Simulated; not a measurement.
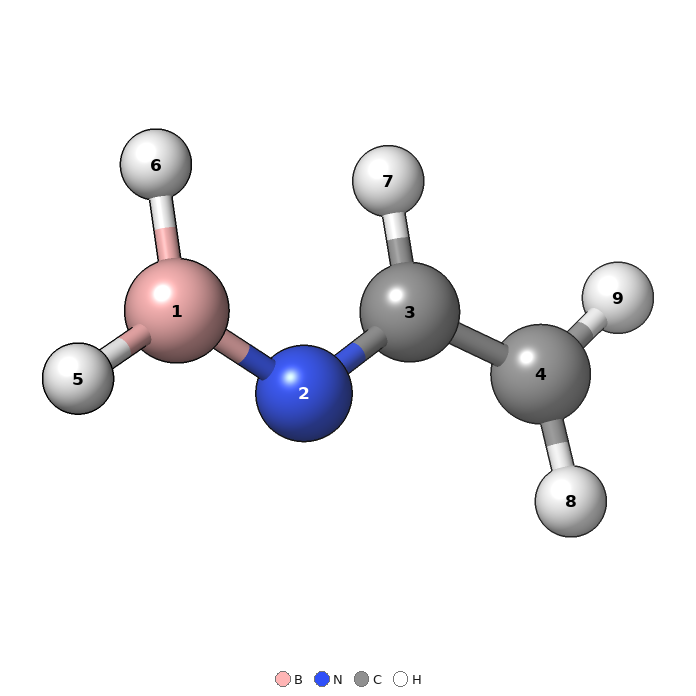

The atoms are numbered. State: charge −1, singlet. The computed structure is the end point of a PBE0-D4/def2-TZVPD optimisation. No frequency run is at hand to confirm it as a minimum.

Give these bond angles: N2–B1–H5, N2–B1–H6, B1–N2–C3, N2–C3–C4, N2–C3–H7, C4–C3–H7, C3–C4–H8, C3–C4–H9.

| angle | degrees |
| --- | --- |
| N2–B1–H5 | 121.5 |
| N2–B1–H6 | 122.2 |
| B1–N2–C3 | 119.0 |
| N2–C3–C4 | 126.7 |
| N2–C3–H7 | 117.4 |
| C4–C3–H7 | 115.9 |
| C3–C4–H8 | 120.9 |
| C3–C4–H9 | 120.7 |

Time and hardware: the PBE0-D4/def2-TZVPD run behind this (9 atoms in its input) took 33 s on 2 threads of Intel Xeon Platinum 8259CL. The host was shared, so the time is rough. The program was a development build.
